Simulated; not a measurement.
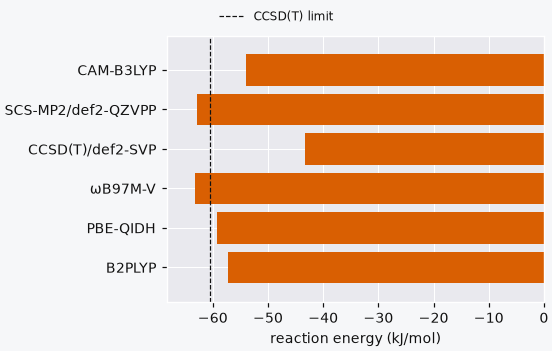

Electronic reaction energy of C₂H₇PSi (P[SiH]1CC1) + CH₈BNSi (BCN[SiH3]) → C₃H₉BSi (BC[SiH]1CC1) + SiPNH₆ ([SiH3]NP) (SMILES in brackets) at several levels (functionals in def2-TZVPP unless a basis is named), isolated molecules at PBE0-D4 triple-zeta geometries, minima by their frequencies, no zero-point or thermal terms. The line is frozen-core CCSD(T) at the basis limit (MP2 extrapolated from triple and quadruple zeta, plus CCSD(T) less MP2 in a smaller set). PBE-QIDH and B2PLYP hold a correlation term that converges slowly with the basis, so part of the distance to the limit is basis error. No dispersion term is added to CAM-B3LYP, PBE-QIDH and B2PLYP. The distance of SCS-MP2/def2-QZVPP and CCSD(T)/def2-SVP to the limit includes basis error.

**Which level comes closest to the line (CCSD(T) limit), and which misses most?**

Closest PBE-QIDH (−59.3 kJ/mol), against −60.4 kJ/mol; farthest CCSD(T)/def2-SVP (−43.2 kJ/mol).

**What range do the values span, the line included?**

From −63.3 kJ/mol (ωB97M-V) to −43.2 kJ/mol (CCSD(T)/def2-SVP).

Note: one conformer of each flexible molecule.
